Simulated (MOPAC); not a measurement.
# Run report: SiF4, energy and gradient calculation

SiF4, SMILES F[Si](F)(F)F, computed with PM7, closed shell, dispersion built in (MOPAC 23.2.5).

The geometry comes from this level: GFN2-xTB.

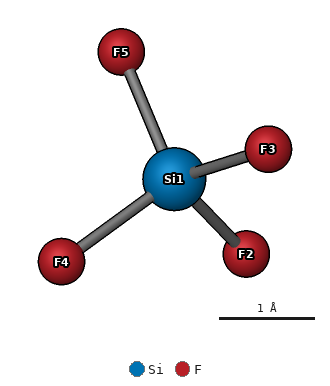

**Figure 1.** The input geometry (ball-and-stick view, seen at a tilt; atoms are numbered from 1 in the order of the input).

**Results in brief**

| quantity | value |
| --- | --- |
| outcome | converged |
| total energy | −72.453734 hartree |
| dispersion energy | −0.000118 hartree |
| heat of formation | −364.83 kcal/mol |
| basis functions | 25 |
| largest force | 0.471 eV/Å |
| HOMO | −15.69 eV |
| LUMO | −0.78 eV |
| dipole moment | 0.01 D |
| hardware | 1 thread of Arm Neoverse N1, 98 GiB of memory available, shared host |
| peak memory | 0.12 GiB |

MOPAC's energies along a path are heats of formation.

**Input file (job.mop)**
```
PM7 1SCF DISP GRADIENTS BONDS AUX(PRECISION=9) THREADS=1
SiF4, PM7

Si -0.000700 1 0.000340 1 -0.000360 1
F 0.012160 1 -0.018360 1 1.565530 1
F 1.473030 1 0.010450 1 -0.529820 1
F -0.745860 1 1.282160 1 -0.504010 1
F -0.738620 1 -1.274590 1 -0.531350 1
```

Run as:
```bash
mopac job.mop
```

**What the program printed**
```
MOPAC v23.2.5
PM7 CALCULATION RESULTS

 *  PM7        - The PM7 Hamiltonian to be used
 *  1SCF       - DO 1 SCF AND THEN STOP
 *  THREADS=1  - MULTI-THREADING NOT USED
 *  AUX        - OUTPUT AUXILIARY INFORMATION
 *  GRADIENTS  - ALL GRADIENTS TO BE PRINTED
 *  DISP       - PRINT DISPERSION AND HYDROGEN BOND ENERGIES
 *  BONDS      - FINAL BOND-ORDER MATRIX TO BE PRINTED
PM7 1SCF DISP GRADIENTS BONDS AUX(PRECISION=9) THREADS=1
 SiF4, PM7

   ATOM   CHEMICAL          X               Y               Z
  NUMBER   SYMBOL      (ANGSTROMS)     (ANGSTROMS)     (ANGSTROMS)

     1      Si         -0.00070000  *   0.00034000  *  -0.00036000  *
     2       F          0.01216000  *  -0.01836000  *   1.56553000  *
     3       F          1.47303000  *   0.01045000  *  -0.52982000  *
     4       F         -0.74586000  *   1.28216000  *  -0.50401000  *
     5       F         -0.73862000  *  -1.27459000  *  -0.53135000  *

          CARTESIAN COORDINATES

    NO.       ATOM           X           Y           Z

     1        Si         -0.0007      0.0003     -0.0004
     2         F          0.0122     -0.0184      1.5655
     3         F          1.4730      0.0104     -0.5298
     4         F         -0.7459      1.2822     -0.5040
     5         F         -0.7386     -1.2746     -0.5313

           Empirical Formula: Si F4  =     5 atoms

      MOLECULAR POINT GROUP   :   Td

      RHF CALCULATION, NO. OF DOUBLY OCCUPIED LEVELS = 16

 -------------------------------------------------------------------------------
 PM7 1SCF DISP GRADIENTS BONDS AUX(PRECISION=9) THREADS=1
 SiF4, PM7

     1SCF WAS SPECIFIED, SO BFGS WAS NOT USED
     SCF FIELD WAS ACHIEVED

                              PM7 CALCULATION

          FINAL HEAT OF FORMATION =       -364.83295 KCAL/MOL =   -1526.46105 KJ/MOL

          TOTAL ENERGY            =     -45465.40475 KCAL/MOL = ELECTRONIC ENERGY + CORE-CORE REPULSION
          ENERGY OF ATOMS         =      45100.64565 KCAL/MOL
                              SUM =       -364.75910 KCAL/MOL
          DISPERSION ENERGY       =         -0.07385 KCAL/MOL
                              SUM =       -364.83295 KCAL/MOL = FINAL HEAT OF FORMATION

          TOTAL ENERGY            =      -1971.56655 EV
          ELECTRONIC ENERGY       =      -4300.96113 EV
          CORE-CORE REPULSION     =       2329.39458 EV
          COSMO AREA              =         96.47 SQUARE ANGSTROMS
          COSMO VOLUME            =         82.57 CUBIC ANGSTROMS

          GRADIENT NORM           =         21.62096          =       9.66919 PER ATOM
          IONIZATION POTENTIAL    =         15.694015 EV
          HOMO LUMO ENERGIES (EV) =        -15.694 -0.782
          NO. OF FILLED LEVELS    =         16
          MOLECULAR WEIGHT        =        104.0791         POINT GROUP:  Td

          MOLECULAR DIMENSIONS (Angstroms)

            Atom       Atom       Distance
            F     4    F     2     2.55909
            F     5    F     3     2.55787
            F     3    F     4     1.80635

          SCF CALCULATIONS        =          1

          WALL-CLOCK TIME         =      0.016 SECONDS
          COMPUTATION TIME        =      0.013 SECONDS

          LARGEST ATOMIC GRADIENTS

          Atom     Label                     Cartesian Gradients           Cartesian Coordinates       |Gradient|
                                           X          Y          Z        X          Y          Z

             2       F                   0.258     -0.210     10.847    0.01216   -0.01836    1.56553     10.852
             4       F                  -5.124      8.849     -3.530   -0.74586    1.28216   -0.50401     10.818
             3       F                  10.209      0.061     -3.492    1.47303    0.01045   -0.52982     10.790
             5       F                  -5.083     -8.781     -3.633   -0.73862   -1.27459   -0.53135     10.777
             1      Si                  -0.259      0.080     -0.192   -0.00070    0.00034   -0.00036      0.332

       FINAL  POINT  AND  DERIVATIVES

   PARAMETER     ATOM    TYPE            VALUE        GRADIENT
      1          1 Si    CARTESIAN X    -0.000700     -0.259295  KCAL/ANGSTROM
      2          1 Si    CARTESIAN Y     0.000340      0.079681  KCAL/ANGSTROM
      3          1 Si    CARTESIAN Z    -0.000360     -0.192280  KCAL/ANGSTROM
      4          2  F    CARTESIAN X     0.012160      0.257598  KCAL/ANGSTROM
      5          2  F    CARTESIAN Y    -0.018360     -0.209506  KCAL/ANGSTROM
      6          2  F    CARTESIAN Z     1.565530     10.846915  KCAL/ANGSTROM
      7          3  F    CARTESIAN X     1.473030     10.209078  KCAL/ANGSTROM
      8          3  F    CARTESIAN Y     0.010450      0.061263  KCAL/ANGSTROM
      9          3  F    CARTESIAN Z    -0.529820     -3.491763  KCAL/ANGSTROM
     10          4  F    CARTESIAN X    -0.745860     -5.124390  KCAL/ANGSTROM
     11          4  F    CARTESIAN Y     1.282160      8.849351  KCAL/ANGSTROM
     12          4  F    CARTESIAN Z    -0.504010     -3.529650  KCAL/ANGSTROM
     13          5  F    CARTESIAN X    -0.738620     -5.082993  KCAL/ANGSTROM
     14          5  F    CARTESIAN Y    -1.274590     -8.780791  KCAL/ANGSTROM
     15          5  F    CARTESIAN Z    -0.531350     -3.633223  KCAL/ANGSTROM

   ATOM   CHEMICAL          X               Y               Z
  NUMBER   SYMBOL      (ANGSTROMS)     (ANGSTROMS)     (ANGSTROMS)

     1      Si         -0.00070000  *   0.00034000  *  -0.00036000  *
     2       F          0.01216000  *  -0.01836000  *   1.56553000  *
     3       F          1.47303000  *   0.01045000  *  -0.52982000  *
     4       F         -0.74586000  *   1.28216000  *  -0.50401000  *
     5       F         -0.73862000  *  -1.27459000  *  -0.53135000  *

                             CARTESIAN COORDINATES

   1   Si       -0.000700000     0.000340000    -0.000360000
   2    F        0.012160000    -0.018360000     1.565530000
   3    F        1.473030000     0.010450000    -0.529820000
   4    F       -0.745860000     1.282160000    -0.504010000
   5    F       -0.738620000    -1.274590000    -0.531350000

           Empirical Formula: Si F4  =     5 atoms

      MOLECULAR POINT GROUP   :   Td

                  EIGENVALUES
 -42.32948 -42.32710 -42.32641 -41.86746 -18.56160 -18.55992 -18.55765 -17.83515
 -17.47050 -17.46679 -16.13217 -16.13147 -16.13092 -15.69943 -15.69770 -15.69402
  -0.78190  -0.77597  -0.77129   2.30415  21.79646  21.80052  22.70027  22.70439
  22.70724

              NET ATOMIC CHARGES AND DIPOLE CONTRIBUTIONS

  ATOM NO.   TYPE          CHARGE      No. of ELECS.   s-Pop       p-Pop       d-Pop
    1         Si           0.827173        3.1728     0.65694     2.10399     0.41190
    2          F          -0.206838        7.2068     1.92174     5.28510
    3          F          -0.206841        7.2068     1.92173     5.28511
    4          F          -0.206727        7.2067     1.92170     5.28502
    5          F          -0.206767        7.2068     1.92170     5.28507
 DIPOLE           X         Y         Z       TOTAL
 POINT-CHG.    -0.004     0.002    -0.002     0.005
 HYBRID        -0.002     0.001    -0.001     0.003
 SUM           -0.007     0.003    -0.003     0.008

          ATOMIC ORBITAL ELECTRON POPULATIONS

     Atom    s        px        py        pz      x^2-y^2     xz        z^2       yz        xy
    1 Si   0.65694   0.70138   0.70126   0.70135   0.08306   0.07951   0.08674   0.07938   0.08321
    2  F   1.92174   1.92255   1.92242   1.44013
    3  F   1.92173   1.49500   1.92247   1.86764
    4  F   1.92170   1.81326   1.59933   1.87243
    5  F   1.92170   1.81533   1.60269   1.86704

          BONDING CONTRIBUTION OF EACH M.O.

  0.3675  0.3675  0.3673  0.3724  0.9527  0.9526  0.9522  1.3825  0.2950  0.2949
  0.1550  0.1551  0.1549  0.7991  0.7992  0.8001 -1.9247 -1.9248 -1.9250 -1.7924
 -0.2913 -0.2919 -0.3390 -0.3394 -0.3397

            (VALENCIES)   BOND ORDERS

     1 Si     (4.386)     4  F 1.097     5  F 1.097     2  F 1.096     3  F 1.096

     2  F     (1.195)     1 Si 1.096     3  F 0.033     5  F 0.033     4  F 0.033

     3  F     (1.195)     1 Si 1.096     2  F 0.033     5  F 0.033     4  F 0.033

     4  F     (1.196)     1 Si 1.097     3  F 0.033     5  F 0.033     2  F 0.033

     5  F     (1.196)     1 Si 1.097     2  F 0.033     3  F 0.033     4  F 0.033

 *                    *
 * JOB ENDED NORMALLY *
 *                    *

 TOTAL JOB TIME:             0.02 SECONDS

 == MOPAC DONE ==
```

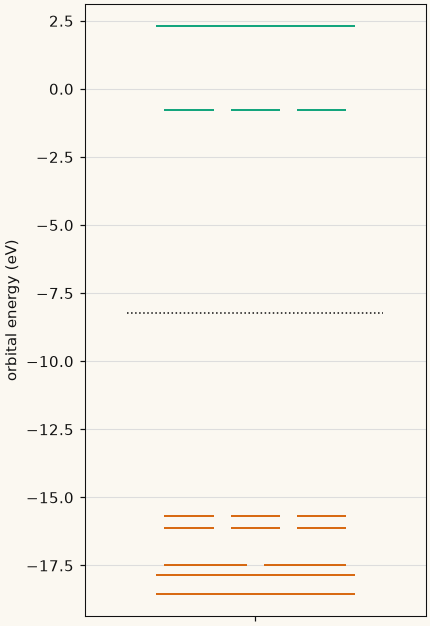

**Figure 2.** Orbital energies near the frontier; the dotted line parts filled from empty levels, and levels within 0.02 eV of each other stand side by side. Highest filled −15.69 eV, lowest empty −0.78 eV, 14.91 eV apart.
